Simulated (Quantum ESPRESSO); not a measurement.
## Collinear magnetic orders of MnPt3 with Quantum ESPRESSO

Aim: find out which collinear order of MnPt3 costs least.

Program: Quantum ESPRESSO 7.5. Level of theory: PBEsol; plane waves with GBRV 1.5 PBEsol potentials, no spin-orbit coupling. Results are calculated unless marked as measured.

## 1. The structure

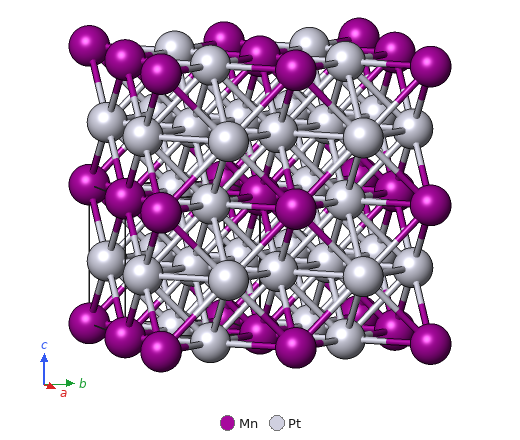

The cell as given, slightly off an axis (manganese purple, platinum light grey). 2×2×2 cells are drawn. Some periodic images of atoms are drawn too.

The cell comes from the Crystallography Open Database.

## 2. Run 1 (ferro +)

The signs are those of the starting moments on the seeded atoms, the atoms that are given a moment.

File pw.in:

```
&CONTROL
  calculation = 'scf'
  prefix = 'pwscf'
  outdir = './tmp'
  pseudo_dir = './pseudo'
  disk_io = 'nowf'
/
&SYSTEM
  ibrav = 0
  nat = 4
  ntyp = 2
  ecutwfc = 40
  ecutrho = 280
  nbnd = 43
  occupations = 'smearing'
  smearing = 'fd'
  degauss = 0.00734986
  nspin = 2
  starting_magnetization(1) = 0.2333
  starting_magnetization(2) = 0
/
&ELECTRONS
  conv_thr = 8d-09
  electron_maxstep = 150
  mixing_beta = 0.3
/
ATOMIC_SPECIES
Mn     54.9380 mn_pbesol_v1.5.uspp.F.UPF
Pt    195.0840 pt_pbesol_v1.4.uspp.F.UPF
CELL_PARAMETERS angstrom
   3.9000000000    0.0000000000    0.0000000000
   0.0000000000    3.9000000000    0.0000000000
   0.0000000000    0.0000000000    3.9000000000
ATOMIC_POSITIONS crystal
Mn      0.0000000000    0.0000000000    0.0000000000
Pt      0.0000000000    0.5000000000    0.5000000000
Pt      0.5000000000    0.0000000000    0.5000000000
Pt      0.5000000000    0.5000000000    0.0000000000
K_POINTS automatic
6 6 6 0 0 0
```

Started as:

```
$ OMP_NUM_THREADS=1 mpirun -n 4 pw.x -nk 4 -in pw.in > pw.out
```

Output:

```text
Program PWSCF v.7.5 starts

     Message from routine setup:
     using ibrav=0 with symmetry is DISCOURAGED, use correct ibrav instead

     K-points division:     npool     =       4
     Subspace diagonalization in iterative solution of the eigenvalue problem:

     G-vector sticks info
     --------------------
     sticks:   dense  smooth     PW     G-vecs:    dense   smooth      PW
     Sum        1201     681    221                31559    13613    2373

     Using Slab Decomposition

     bravais-lattice index     =            0
     lattice parameter (alat)  =       7.3699  a.u.
     unit-cell volume          =     400.3045 (a.u.)^3
     number of atoms/cell      =            4
     number of atomic types    =            2
     number of electrons       =        63.00
     number of Kohn-Sham states=           43
     kinetic-energy cutoff     =      40.0000  Ry
     charge density cutoff     =     280.0000  Ry
     scf convergence threshold =      8.0E-09
     mixing beta               =       0.3000
     number of iterations used =            8  plain     mixing
     Exchange-correlation= SLA  PW   PSX  PSC
                           (   1   4  10   8   0   0   0)

     celldm(1)=   7.369932  celldm(2)=   0.000000  celldm(3)=   0.000000
     celldm(4)=   0.000000  celldm(5)=   0.000000  celldm(6)=   0.000000

     crystal axes: (cart. coord. in units of alat)
               a(1) = (   1.000000   0.000000   0.000000 )
               a(2) = (   0.000000   1.000000   0.000000 )
               a(3) = (   0.000000   0.000000   1.000000 )

     reciprocal axes: (cart. coord. in units 2 pi/alat)
               b(1) = (  1.000000  0.000000  0.000000 )
               b(2) = (  0.000000  1.000000  0.000000 )
               b(3) = (  0.000000  0.000000  1.000000 )

     PseudoPot. # 1 for Mn read from file:
     mn_pbesol_v1.5.uspp.F.UPF
     Pseudo is Ultrasoft + core correction, Zval = 15.0
     Generated by new atomic code, or converted to UPF format
     Using radial grid of  859 points,  6 beta functions with:
                l(1) =   0
                l(2) =   0
                l(3) =   1
                l(4) =   1
                l(5) =   2
                l(6) =   2
     Q(r) pseudized with  8 coefficients,  rinner =    0.950   0.950   0.950
                                                       0.950   0.950

     PseudoPot. # 2 for Pt read from file:
     pt_pbesol_v1.4.uspp.F.UPF
     Pseudo is Ultrasoft + core correction, Zval = 16.0
     Generated by new atomic code, or converted to UPF format
     Using radial grid of  985 points,  6 beta functions with:
                l(1) =   0
                l(2) =   0
                l(3) =   1
                l(4) =   1
                l(5) =   2
                l(6) =   2
     Q(r) pseudized with  8 coefficients,  rinner =    1.300   1.300   1.300
                                                       1.300   1.300

     atomic species   valence    mass     pseudopotential
     Mn               15.00    54.93800     Mn( 1.00)
     Pt               16.00   195.08400     Pt( 1.00)

     Starting magnetic structure
     atomic species   magnetization
     Mn              0.233
     Pt              0.000

     48 Sym. Ops., with inversion, found

   Cartesian axes

     site n.     atom                  positions (alat units)
         1        Mn     tau(   1) = (   0.0000000   0.0000000   0.0000000  )
         2        Pt     tau(   2) = (   0.0000000   0.5000000   0.5000000  )
         3        Pt     tau(   3) = (   0.5000000   0.0000000   0.5000000  )
         4        Pt     tau(   4) = (   0.5000000   0.5000000   0.0000000  )

     number of k points=    20  Fermi-Dirac smearing, width (Ry)=  0.0073
                       cart. coord. in units 2pi/alat
        k(    1) = (   0.0000000   0.0000000   0.0000000), wk =   0.0046296
        k(    2) = (   0.0000000   0.0000000   0.1666667), wk =   0.0277778
        k(    3) = (   0.0000000   0.0000000   0.3333333), wk =   0.0277778
        k(    4) = (   0.0000000   0.0000000  -0.5000000), wk =   0.0138889
        k(    5) = (   0.0000000   0.1666667   0.1666667), wk =   0.0555556
        [... 15 further k-points ...]

     Dense  grid:    31559 G-vectors     FFT dimensions: (  40,  40,  40)

     Smooth grid:    13613 G-vectors     FFT dimensions: (  30,  30,  30)

     Check: negative core charge=   -0.000018
     Generating pointlists ...
     new r_m :   0.2917 (alat units)  2.1497 (a.u.) for type    1
     new r_m :   0.2917 (alat units)  2.1497 (a.u.) for type    2

     Initial potential from superposition of free atoms

     starting charge      60.9999, renormalised to      63.0000

     negative rho (up, down):  2.713E-01 2.716E-01
     Starting wfcs are   49 randomized atomic wfcs

     Self-consistent Calculation

     iteration #  1     ecut=    40.00 Ry     beta= 0.30
     Davidson diagonalization with overlap
     ethr =  1.00E-02,  avg # of iterations =  3.1

     negative rho (up, down):  2.579E-01 2.567E-01

     total energy              =    -842.19004817 Ry
     estimated scf accuracy    <       4.51103162 Ry

     total magnetization       =     3.25 Bohr mag/cell
     absolute magnetization    =     3.30 Bohr mag/cell

     iteration #  2     ecut=    40.00 Ry     beta= 0.30
     Davidson diagonalization with overlap
     ethr =  7.16E-03,  avg # of iterations =  2.0

     negative rho (up, down):  2.575E-01 2.561E-01

     total energy              =    -841.86436831 Ry
     estimated scf accuracy    <       7.84411003 Ry

     total magnetization       =     1.85 Bohr mag/cell
     absolute magnetization    =     1.90 Bohr mag/cell

     iteration #  3     ecut=    40.00 Ry     beta= 0.30
     Davidson diagonalization with overlap
     ethr =  7.16E-03,  avg # of iterations =  1.9

     negative rho (up, down):  2.523E-01 2.498E-01

     total energy              =    -842.54799122 Ry
     estimated scf accuracy    <       2.91719363 Ry

     total magnetization       =     2.92 Bohr mag/cell
     absolute magnetization    =     3.03 Bohr mag/cell

     [... further iterations left out ...]

     iteration # 11     ecut=    40.00 Ry     beta= 0.30
     Davidson diagonalization with overlap
     ethr =  1.57E-09,  avg # of iterations =  3.5

     negative rho (up, down):  2.500E-01 2.452E-01

     total energy              =    -842.83203502 Ry
     estimated scf accuracy    <       0.00000144 Ry

     total magnetization       =     4.18 Bohr mag/cell
     absolute magnetization    =     4.39 Bohr mag/cell

     iteration # 12     ecut=    40.00 Ry     beta= 0.30
     Davidson diagonalization with overlap
     ethr =  1.57E-09,  avg # of iterations =  1.6

     negative rho (up, down):  2.500E-01 2.452E-01

     total energy              =    -842.83203531 Ry
     estimated scf accuracy    <       0.00000005 Ry

     total magnetization       =     4.18 Bohr mag/cell
     absolute magnetization    =     4.39 Bohr mag/cell

     iteration # 13     ecut=    40.00 Ry     beta= 0.30
     Davidson diagonalization with overlap
     ethr =  8.35E-11,  avg # of iterations =  2.0

     negative rho (up, down):  2.500E-01 2.452E-01

     total energy              =    -842.83203532 Ry
     estimated scf accuracy    <       0.00000002 Ry

     total magnetization       =     4.18 Bohr mag/cell
     absolute magnetization    =     4.39 Bohr mag/cell

     iteration # 14     ecut=    40.00 Ry     beta= 0.30
     Davidson diagonalization with overlap
     ethr =  3.54E-11,  avg # of iterations =  1.3

     negative rho (up, down):  2.500E-01 2.452E-01

     Magnetic moment per site  (integrated on atomic sphere of radius R)
     atom   1 (R=0.292)  charge= 13.6770  magn=  3.7428
     atom   2 (R=0.292)  charge= 14.0295  magn=  0.1349
     atom   3 (R=0.292)  charge= 14.0295  magn=  0.1349
     atom   4 (R=0.292)  charge= 14.0295  magn=  0.1349

     End of self-consistent calculation

     [... lines left out ...]
     the Fermi energy is    20.6584 ev

!    total energy              =    -842.83203534 Ry
     estimated scf accuracy    <          1.8E-09 Ry
     smearing contrib. (-TS)   =      -0.00869571 Ry
     internal energy E=F+TS    =    -842.82333963 Ry

     The total energy is F=E-TS. E is the sum of the following terms:
     one-electron contribution =    -158.22036207 Ry
     hartree contribution      =     129.35199295 Ry
     xc contribution           =    -196.44309314 Ry
     ewald contribution        =    -617.51187737 Ry

     total magnetization       =     4.18 Bohr mag/cell
     absolute magnetization    =     4.39 Bohr mag/cell

     convergence has been achieved in  14 iterations

=------------------------------------------------------------------------------=
   JOB DONE.
=------------------------------------------------------------------------------=
```

It took 13 s on 4 MPI ranks of Intel Xeon Platinum 8488C (Sapphire Rapids), shared host; peak memory 0.43 GiB; 52 s of CPU time.

Spin moment in the atom's sphere by atom:

| atom | spin moment in the atom's sphere (μB) |
| --- | --- |
| Mn1 | 3.74 |
| Pt2 | 0.13 |
| Pt3 | 0.13 |
| Pt4 | 0.13 |

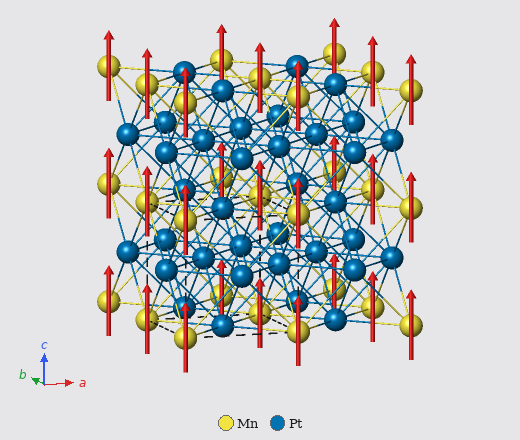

Spin moment in the atom's sphere as arrows, the longest 3.74 μB. Up and down stand for the sign. Arrows give size and sign along the axis of quantisation, drawn up and down the page. 2×2×2 cells are drawn. Some periodic images of atoms are drawn too.

Numbers from this step:

- smearing term TS: 0.1183 eV
- magnetization: 4.177 μB
- absolute magnetization: 4.386 μB
- final state: ferromagnetic

## 3. Start 2: antiferro q=(0,1/2,1/2) +−

The cell is doubled to 8 atoms to hold this order. The wavevector q is in fractions of the reciprocal vectors of the crystal's primitive cell, as the cells of these inputs are built from it; moments change sign between cells as cos(2π q·R).

File pw.in:

```
&CONTROL
  calculation = 'scf'
  prefix = 'pwscf'
  outdir = './tmp'
  pseudo_dir = './pseudo'
  disk_io = 'nowf'
/
&SYSTEM
  ibrav = 0
  nat = 8
  ntyp = 3
  ecutwfc = 40
  ecutrho = 280
  nbnd = 78
  occupations = 'smearing'
  smearing = 'fd'
  degauss = 0.00734986
  nspin = 2
  starting_magnetization(1) = 0.2333
  starting_magnetization(2) = -0.2333
  starting_magnetization(3) = 0
/
&ELECTRONS
  conv_thr = 1.6d-08
  electron_maxstep = 150
  mixing_beta = 0.3
/
ATOMIC_SPECIES
Mn1    54.9380 mn_pbesol_v1.5.uspp.F.UPF
Mn2    54.9380 mn_pbesol_v1.5.uspp.F.UPF
Pt    195.0840 pt_pbesol_v1.4.uspp.F.UPF
CELL_PARAMETERS angstrom
   3.9000000000    0.0000000000    0.0000000000
   0.0000000000    7.8000000000    0.0000000000
   0.0000000000    3.9000000000    3.9000000000
ATOMIC_POSITIONS crystal
Mn1     0.0000000000    0.0000000000    0.0000000000
Mn2     0.0000000000    0.5000000000    0.0000000000
Pt      0.0000000000    0.0000000000    0.5000000000
Pt      0.0000000000    0.5000000000    0.5000000000
Pt      0.5000000000    0.7500000000    0.5000000000
Pt      0.5000000000    0.2500000000    0.5000000000
Pt      0.5000000000    0.2500000000    0.0000000000
Pt      0.5000000000    0.7500000000    0.0000000000
K_POINTS automatic
6 3 6 0 0 0
```

Output:

```text
[banner, memory and clock lines left out]
Program PWSCF v.7.5 starts

     Message from routine setup:
     using ibrav=0 with symmetry is DISCOURAGED, use correct ibrav instead

     bravais-lattice index     =            0
     lattice parameter (alat)  =       7.3699  a.u.
     unit-cell volume          =     800.6089 (a.u.)^3
     number of atoms/cell      =            8
     number of atomic types    =            3
     number of electrons       =       126.00
     number of Kohn-Sham states=           78
     kinetic-energy cutoff     =      40.0000  Ry
     charge density cutoff     =     280.0000  Ry
     scf convergence threshold =      1.6E-08
     mixing beta               =       0.3000
     number of iterations used =            8  plain     mixing
     Exchange-correlation= SLA  PW   PSX  PSC
                           (   1   4  10   8   0   0   0)

     celldm(1)=   7.369932  celldm(2)=   0.000000  celldm(3)=   0.000000
     celldm(4)=   0.000000  celldm(5)=   0.000000  celldm(6)=   0.000000

     crystal axes: (cart. coord. in units of alat)
               a(1) = (   1.000000   0.000000   0.000000 )
               a(2) = (   0.000000   2.000000   0.000000 )
               a(3) = (   0.000000   1.000000   1.000000 )

     reciprocal axes: (cart. coord. in units 2 pi/alat)
               b(1) = (  1.000000  0.000000  0.000000 )
               b(2) = (  0.000000  0.500000 -0.500000 )
               b(3) = (  0.000000  0.000000  1.000000 )

     PseudoPot. # 1 for Mn read from file:
     mn_pbesol_v1.5.uspp.F.UPF
     Pseudo is Ultrasoft + core correction, Zval = 15.0

     PseudoPot. # 2 for Mn read from file:
     mn_pbesol_v1.5.uspp.F.UPF
     Pseudo is Ultrasoft + core correction, Zval = 15.0

     PseudoPot. # 3 for Pt read from file:
     pt_pbesol_v1.4.uspp.F.UPF
     Pseudo is Ultrasoft + core correction, Zval = 16.0

     atomic species   valence    mass     pseudopotential
     Mn1              15.00    54.93800     Mn( 1.00)
     Mn2              15.00    54.93800     Mn( 1.00)
     Pt               16.00   195.08400     Pt( 1.00)

     Starting magnetic structure
     atomic species   magnetization
     Mn1             0.233
     Mn2            -0.233
     Pt              0.000

     16 Sym. Ops., with inversion, found

   Cartesian axes

     site n.     atom                  positions (alat units)
         1        Mn1    tau(   1) = (   0.0000000   0.0000000   0.0000000  )
         2        Mn2    tau(   2) = (   0.0000000   1.0000000   0.0000000  )
         3        Pt     tau(   3) = (   0.0000000   0.5000000   0.5000000  )
         4        Pt     tau(   4) = (   0.0000000   1.5000000   0.5000000  )
         5        Pt     tau(   5) = (   0.5000000   2.0000000   0.5000000  )
         6        Pt     tau(   6) = (   0.5000000   1.0000000   0.5000000  )
         7        Pt     tau(   7) = (   0.5000000   0.5000000   0.0000000  )
         8        Pt     tau(   8) = (   0.5000000   1.5000000   0.0000000  )

     number of k points=    24  Fermi-Dirac smearing, width (Ry)=  0.0073
                       cart. coord. in units 2pi/alat
        k(    1) = (   0.0000000   0.0000000   0.0000000), wk =   0.0092593
        k(    2) = (   0.0000000   0.0000000   0.1666667), wk =   0.0370370
        k(    3) = (   0.0000000   0.0000000   0.3333333), wk =   0.0370370
        k(    4) = (   0.0000000   0.0000000  -0.5000000), wk =   0.0092593
        k(    5) = (   0.0000000   0.1666667  -0.1666667), wk =   0.0370370
        [... 19 further k-points ...]

     Dense  grid:    63215 G-vectors     FFT dimensions: (  40,  80,  60)

     Smooth grid:    27285 G-vectors     FFT dimensions: (  30,  60,  45)

     Check: negative core charge=   -0.000018
     Generating pointlists ...
     new r_m :   0.2917 (alat units)  2.1497 (a.u.) for type    1
     new r_m :   0.2917 (alat units)  2.1497 (a.u.) for type    2
     new r_m :   0.2917 (alat units)  2.1497 (a.u.) for type    3

     Initial potential from superposition of free atoms

     starting charge     121.9998, renormalised to     126.0000

     negative rho (up, down):  5.595E-01 5.595E-01
     Starting wfcs are   98 randomized atomic wfcs

     Self-consistent Calculation

     iteration #  1     ecut=    40.00 Ry     beta= 0.30
     Davidson diagonalization with overlap
     ethr =  1.00E-02,  avg # of iterations =  2.0

     negative rho (up, down):  5.312E-01 5.312E-01

     total energy              =   -1684.45091440 Ry
     estimated scf accuracy    <       8.94368785 Ry

     total magnetization       =     0.00 Bohr mag/cell
     absolute magnetization    =     5.84 Bohr mag/cell

     iteration #  2     ecut=    40.00 Ry     beta= 0.30
     Davidson diagonalization with overlap
     ethr =  7.10E-03,  avg # of iterations =  2.0

     negative rho (up, down):  5.301E-01 5.301E-01

     total energy              =   -1683.70140925 Ry
     estimated scf accuracy    <      15.88563301 Ry

     total magnetization       =    -0.00 Bohr mag/cell
     absolute magnetization    =     3.16 Bohr mag/cell

     [... further iterations left out ...]

     iteration # 14     ecut=    40.00 Ry     beta= 0.30
     Davidson diagonalization with overlap
     ethr =  1.11E-10,  avg # of iterations =  3.3

     negative rho (up, down):  5.120E-01 5.120E-01

     total energy              =   -1685.66078110 Ry
     estimated scf accuracy    <       0.00000005 Ry

     total magnetization       =    -0.00 Bohr mag/cell
     absolute magnetization    =     8.08 Bohr mag/cell

     iteration # 15     ecut=    40.00 Ry     beta= 0.30
     Davidson diagonalization with overlap
     ethr =  4.29E-11,  avg # of iterations =  1.4

     negative rho (up, down):  5.120E-01 5.120E-01

     Magnetic moment per site  (integrated on atomic sphere of radius R)
     atom   1 (R=0.292)  charge= 13.6819  magn=  3.7120
     atom   2 (R=0.292)  charge= 13.6820  magn= -3.7120
     atom   3 (R=0.292)  charge= 14.0266  magn= -0.0000
     atom   4 (R=0.292)  charge= 14.0266  magn= -0.0000
     atom   5 (R=0.292)  charge= 14.0295  magn= -0.0000
     atom   6 (R=0.292)  charge= 14.0295  magn= -0.0000
     atom   7 (R=0.292)  charge= 14.0295  magn= -0.0000
     atom   8 (R=0.292)  charge= 14.0295  magn= -0.0000

     End of self-consistent calculation

     [... lines left out ...]
     the Fermi energy is    20.6507 ev

!    total energy              =   -1685.66078112 Ry
     estimated scf accuracy    <       0.00000001 Ry
     smearing contrib. (-TS)   =      -0.01975513 Ry
     internal energy E=F+TS    =   -1685.64102599 Ry

     The total energy is F=E-TS. E is the sum of the following terms:
     one-electron contribution =    -316.42542186 Ry
     hartree contribution      =     258.67532661 Ry
     xc contribution           =    -392.86717600 Ry
     ewald contribution        =   -1235.02375474 Ry

     total magnetization       =    -0.00 Bohr mag/cell
     absolute magnetization    =     8.08 Bohr mag/cell

     convergence has been achieved in  15 iterations
```

Run time: 78 s. Hardware: 4 MPI ranks; peak memory 0.79 GiB.

Spin moment in the atom's sphere by atom:

| atom | spin moment in the atom's sphere (μB) |
| --- | --- |
| Mn1 | 3.71 |
| Mn2 | -3.71 |
| Pt3 | 0.00 |
| Pt4 | 0.00 |
| Pt5 | 0.00 |
| Pt6 | 0.00 |
| Pt7 | 0.00 |
| Pt8 | 0.00 |

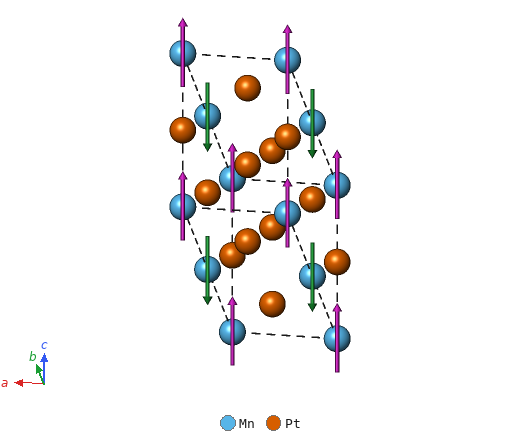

Spin moment in the atom's sphere as arrows, the longest 3.71 μB. Up and down stand for the sign. Arrows give size and sign along the axis of quantisation, drawn up and down the page. The two directions have two colours. Some periodic images of atoms are drawn too.

Numbers from this step:

```yaml
smearing_term_ts: 0.2688 eV
magnetization: 0 μB
absolute_magnetization: 8.08 μB
final_state: antiferromagnetic
```

(Part 1 of 2 ends here.)

[Logs and program files are shortened in this print: banners, set-up blocks, solver, clock and traceback lines can be left out without a mark of their own.]

[Logs are printed without paths, hosts, clocks, repeated set-up lines and the standing remarks that a program may print on its own settings, such as how far it seeks lower states.]

[Hosts, paths, dates, database ids (printed as entryN), source tags and the programs' standing remarks are cut or masked in the printed files.]

[Where a cell is said to come from a database of computed structures, the database is the Materials Project.]
